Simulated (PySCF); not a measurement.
C2H3Cl3 (SMILES CC(Cl)(Cl)Cl)

Input

```
{"job": {"kind": "uv", "xc": "B3LYP", "basis": "def2-SVPD", "ip": true}, "charge": 0, "multiplicity": 1}
C      0.480411    -0.160796     0.681788
C     -0.346107     0.106510    -0.552563
Cl     0.384711    -0.704133    -1.961714
Cl    -0.419737     1.859369    -0.867969
Cl    -2.001573    -0.510387    -0.323746
H      0.523942    -1.243554     0.864389
H      0.019941     0.339326     1.544624
H      1.496630     0.228007     0.531465
```

Run with:

```sh
OMP_NUM_THREADS=1 python probes_run.py task.json out
```

Geometry: PBE0-D3(BJ)/def2-SVP.

Level of theory: B3LYP/def2-SVPD, SCF density, gas phase (PySCF).

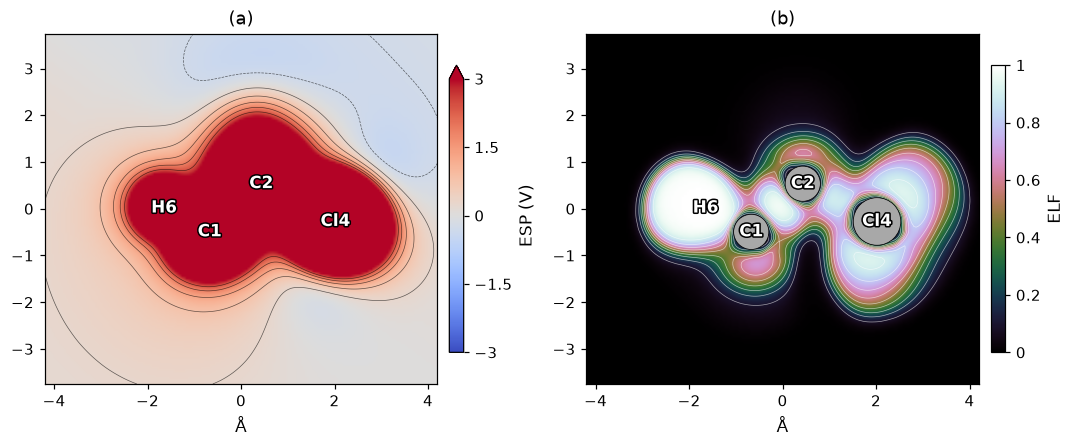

Figure 1. (a) molecular electrostatic potential; (b) electron localisation function on the plane of atoms C2, C1 and H6. Grey discs cover the atomic cores in the ELF map.

**What do the fields say about this system?**

- Atoms in the plane: C, Cl and H.
- C–C (1.51 Å): the ELF peaks at about 0.95 between the atoms, as expected for localised, covalent bonding.
- C–Cl (1.78 Å): the ELF peaks at about 0.90 between the atoms, as expected for a covalent bond.
- C–H (1.10 Å): the ELF climbs to about 1 towards the hydrogen, as it does in any bond to H; a covalent bond by its length.
- The ELF also peaks beside Cl4, away from the bonds: lone-pair regions.
- In this plane, outside the dense part of the molecule, the potential is most negative (−0.5 V) near Cl4.

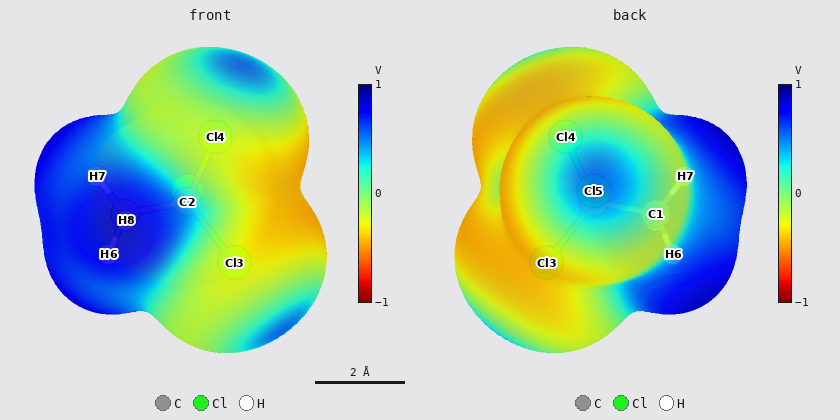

Figure 2. The molecular electrostatic potential painted on the density surface at 0.001 e/bohr³, seen from the front and from behind; red is negative and blue positive.

**Describe the electrostatic potential map.**

The most negative region (about −0.5 V, or −12 kcal/mol for a unit charge) lies over Cl3, Cl4 and Cl5, the most positive (about +0.9 V, or +21 kcal/mol for a unit charge) over H6, H7 and H8. Cl3 shows a σ-hole: about +0.5 V, or +12 kcal/mol for a unit charge at the tip opposite its bond, against about −0.3 V on its flanks. Cl4 shows a σ-hole: about +0.5 V, or +12 kcal/mol for a unit charge at the tip opposite its bond, against about −0.3 V on its flanks. Cl5 shows a σ-hole: about +0.5 V, or +12 kcal/mol for a unit charge at the tip opposite its bond, against about −0.3 V on its flanks.

The TDDFT B3LYP/def2-SVPD run behind this (8 atoms in its input) took 87 s of wall time on one thread of Intel Xeon Platinum 8488C, with a peak memory of 0.64 GiB. The host was shared, so the time is rough.
